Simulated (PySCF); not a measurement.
**Property calculation of C2H4FNOSi**

System: C2H4FNOSi.
Method: HF/aug-cc-pVDZ, RHF (PySCF 2.14.0).

The geometry comes from this level: PBE0-D4/def2-TZVP.

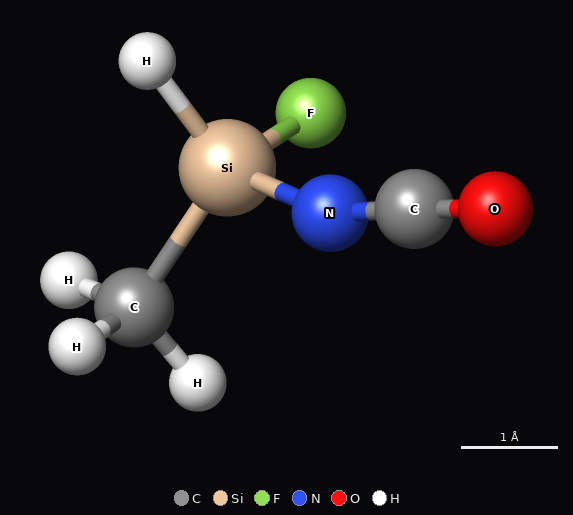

Figure 1. The input geometry (ball-and-stick view, seen at an oblique angle).

The input (run.py)
```python
import numpy
from pyscf import gto, scf, lo

system = gto.Mole()
system.atom = '''
C     -1.318900    -0.731800     0.573000
Si     0.243800    -0.552500    -0.384700
F      1.343500    -1.551500     0.196800
N      0.842100     1.034600    -0.218600
C      1.568200     1.980200    -0.298100
O      2.243900     2.924800    -0.355000
H     -1.152000    -0.507500     1.629000
H     -1.705900    -1.750300     0.493100
H     -2.079000    -0.045100     0.192700
H      0.097700    -0.852100    -1.825100
'''
system.verbose = 3
system.max_memory = 1860
system.basis = 'aug-cc-pvdz'
system.charge = 0
system.build()

mf = system.RHF()
mf.conv_tol = 1e-10
mf.kernel()

e_tot = mf.e_tot
print('Final energy', e_tot)
dip = mf.dip_moment()
pop, q = mf.mulliken_pop()
quad = mf.quad_moment()
occ = mf.mo_coeff[:, mf.mo_occ > 0]
iaos = lo.vec_lowdin(lo.iao.iao(system, occ), mf.get_ovlp())
c = iaos.T @ mf.get_ovlp() @ occ
pop_iao, q_iao = scf.hf.mulliken_pop(lo.iao.reference_mol(system), (c * mf.mo_occ[mf.mo_occ > 0]) @ c.T, numpy.eye(c.shape[0]), verbose=0)
print('IAO charges', numpy.round(q_iao, 4))
```

Command:
```bash
OMP_NUM_THREADS=1 python run.py
```

Log
```
converged SCF energy = -595.915721640264
Final energy -595.9157216402641
Dipole moment(X, Y, Z, Debye): -2.63109, -1.08979, -0.15559
 ** Mulliken pop  **
pop of  0 C 1s            2.00717
pop of  0 C 2s            0.63810
pop of  0 C 3s            0.29676
pop of  0 C 4s            0.02240
pop of  0 C 2px           0.70521
pop of  0 C 2py           0.67633
pop of  0 C 2pz           0.68618
pop of  0 C 3px           0.32352
pop of  0 C 3py           0.16737
pop of  0 C 3pz           0.24407
pop of  0 C 4px          -0.00220
pop of  0 C 4py          -0.01576
pop of  0 C 4pz           0.01015
pop of  0 C 3dxy          0.00850
pop of  0 C 3dyz          0.00378
pop of  0 C 3dz^2         0.01072
pop of  0 C 3dxz          0.00628
pop of  0 C 3dx2-y2       0.00691
pop of  0 C 4dxy         -0.02088
pop of  0 C 4dyz          0.00180
pop of  0 C 4dz^2        -0.02359
pop of  0 C 4dxz          0.00450
pop of  0 C 4dx2-y2       0.00113
pop of  1 Si 1s           2.00018
pop of  1 Si 2s           2.02844
pop of  1 Si 3s           0.67434
pop of  1 Si 4s          -0.34889
pop of  1 Si 5s          -0.14204
pop of  1 Si 2px          2.00044
pop of  1 Si 2py          2.00120
pop of  1 Si 2pz          2.00044
pop of  1 Si 3px          0.40977
pop of  1 Si 3py          0.32106
pop of  1 Si 3pz          0.48940
pop of  1 Si 4px          0.00621
pop of  1 Si 4py         -0.05406
pop of  1 Si 4pz          0.19231
pop of  1 Si 5px         -0.01105
pop of  1 Si 5py         -0.01217
pop of  1 Si 5pz          0.00355
pop of  1 Si 3dxy         0.10077
pop of  1 Si 3dyz         0.06192
pop of  1 Si 3dz^2        0.13846
pop of  1 Si 3dxz         0.08397
pop of  1 Si 3dx2-y2      0.13397
pop of  1 Si 4dxy        -0.03935
pop of  1 Si 4dyz        -0.02380
pop of  1 Si 4dz^2        0.02212
pop of  1 Si 4dxz         0.00329
pop of  1 Si 4dx2-y2     -0.02183
pop of  2 F 1s            2.00232
pop of  2 F 2s            0.87832
pop of  2 F 3s            1.05947
pop of  2 F 4s            0.15937
pop of  2 F 2px           1.09643
pop of  2 F 2py           1.10172
pop of  2 F 2pz           1.13171
pop of  2 F 3px           0.73985
pop of  2 F 3py           0.73822
pop of  2 F 3pz           0.74946
pop of  2 F 4px           0.06459
pop of  2 F 4py           0.05030
pop of  2 F 4pz           0.04124
pop of  2 F 3dxy          0.00080
pop of  2 F 3dyz          0.00039
pop of  2 F 3dz^2         0.00035
pop of  2 F 3dxz          0.00047
pop of  2 F 3dx2-y2       0.00055
pop of  2 F 4dxy          0.00527
pop of  2 F 4dyz          0.00272
pop of  2 F 4dz^2         0.00144
pop of  2 F 4dxz          0.00281
pop of  2 F 4dx2-y2       0.00173
pop of  3 N 1s            2.00575
pop of  3 N 2s            0.70962
pop of  3 N 3s            0.83425
pop of  3 N 4s           -0.00125
pop of  3 N 2px           0.81383
pop of  3 N 2py           0.80561
pop of  3 N 2pz           0.82492
pop of  3 N 3px           0.47396
pop of  3 N 3py           0.28416
pop of  3 N 3pz           0.62211
pop of  3 N 4px           0.01890
pop of  3 N 4py           0.01436
pop of  3 N 4pz           0.05729
pop of  3 N 3dxy          0.00732
pop of  3 N 3dyz          0.00389
pop of  3 N 3dz^2         0.00277
pop of  3 N 3dxz          0.00313
pop of  3 N 3dx2-y2       0.00699
pop of  3 N 4dxy          0.00263
pop of  3 N 4dyz          0.00046
pop of  3 N 4dz^2         0.00200
pop of  3 N 4dxz         -0.00149
pop of  3 N 4dx2-y2      -0.00258
pop of  4 C 1s            2.00923
pop of  4 C 2s            0.70620
pop of  4 C 3s            0.43257
pop of  4 C 4s            0.27314
pop of  4 C 2px           0.61374
pop of  4 C 2py           0.74771
pop of  4 C 2pz           0.49481
pop of  4 C 3px           0.09351
pop of  4 C 3py           0.04534
pop of  4 C 3pz           0.15189
pop of  4 C 4px          -0.01036
pop of  4 C 4py          -0.02050
pop of  4 C 4pz          -0.00704
pop of  4 C 3dxy          0.03643
pop of  4 C 3dyz          0.07291
pop of  4 C 3dz^2         0.01063
pop of  4 C 3dxz          0.04009
pop of  4 C 3dx2-y2       0.10502
pop of  4 C 4dxy         -0.03867
pop of  4 C 4dyz          0.03064
pop of  4 C 4dz^2        -0.01460
pop of  4 C 4dxz          0.01787
pop of  4 C 4dx2-y2       0.04354
pop of  5 O 1s            2.00383
pop of  5 O 2s            0.84310
pop of  5 O 3s            0.98505
pop of  5 O 4s            0.07227
pop of  5 O 2px           0.92793
pop of  5 O 2py           0.90533
pop of  5 O 2pz           0.95399
pop of  5 O 3px           0.54455
pop of  5 O 3py           0.44777
pop of  5 O 3pz           0.64458
pop of  5 O 4px           0.01934
pop of  5 O 4py           0.00225
pop of  5 O 4pz           0.03222
pop of  5 O 3dxy          0.00834
pop of  5 O 3dyz          0.00422
pop of  5 O 3dz^2         0.00287
pop of  5 O 3dxz          0.00216
pop of  5 O 3dx2-y2       0.00657
pop of  5 O 4dxy          0.00199
pop of  5 O 4dyz          0.00987
pop of  5 O 4dz^2         0.00035
pop of  5 O 4dxz          0.00519
pop of  5 O 4dx2-y2       0.01350
pop of  6 H 1s            0.74962
pop of  6 H 2s            0.39064
pop of  6 H 3s            0.01803
pop of  6 H 2px           0.00722
pop of  6 H 2py           0.00620
pop of  6 H 2pz           0.02017
pop of  6 H 3px          -0.00634
pop of  6 H 3py          -0.00720
pop of  6 H 3pz          -0.01081
pop of  7 H 1s            0.75126
pop of  7 H 2s            0.44138
pop of  7 H 3s            0.01171
pop of  7 H 2px           0.00868
pop of  7 H 2py           0.01872
pop of  7 H 2pz           0.00600
pop of  7 H 3px          -0.00515
pop of  7 H 3py          -0.01654
pop of  7 H 3pz          -0.00736
pop of  8 H 1s            0.75050
pop of  8 H 2s            0.41976
pop of  8 H 3s            0.02511
pop of  8 H 2px           0.01399
pop of  8 H 2py           0.01157
pop of  8 H 2pz           0.00785
pop of  8 H 3px          -0.01021
pop of  8 H 3py          -0.00912
pop of  8 H 3pz          -0.00839
pop of  9 H 1s            0.73996
pop of  9 H 2s            0.24829
pop of  9 H 3s            0.00063
pop of  9 H 2px           0.00054
pop of  9 H 2py           0.00068
pop of  9 H 2pz           0.01075
pop of  9 H 3px           0.00756
pop of  9 H 3py           0.00605
pop of  9 H 3pz           0.04163
 ** Mulliken atomic charges  **
charge of    0C =      0.24154
charge of    1Si =      1.98134
charge of    2F =     -0.82951
charge of    3N =     -0.48863
charge of    4C =      0.16590
charge of    5O =     -0.43728
charge of    6H =     -0.16753
charge of    7H =     -0.20869
charge of    8H =     -0.20106
charge of    9H =     -0.05608
Traceless quadrupole moment (Debye*A):

IAO charges [-0.7352  1.5134 -0.5853 -0.6994  0.7077 -0.4561  0.1514  0.1493  0.15
 -0.1957]
```

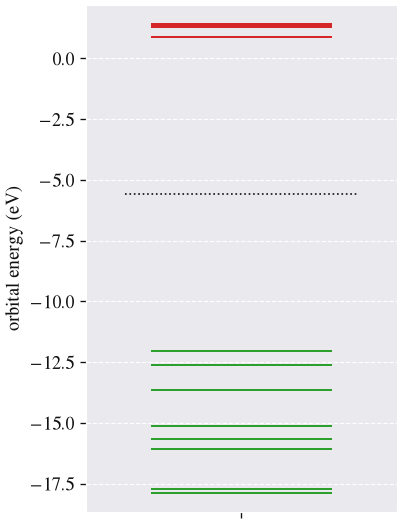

Figure 2. Orbital energies near the frontier; the dotted line parts filled from empty levels, and levels within 0.02 eV of each other stand side by side. Highest filled −12.05 eV, lowest empty 0.86 eV, 12.91 eV apart.

Key numbers

- outcome: converged
- total energy: −595.915722 hartree
- basis functions: 178
- HOMO: −12.05 eV
- LUMO: 0.86 eV
- dipole moment: 2.85 D
- hardware: 1 thread of Arm Neoverse V1, 24 GiB of memory available, shared host
- wall time: 16 s
- peak memory: 1.1 GiB
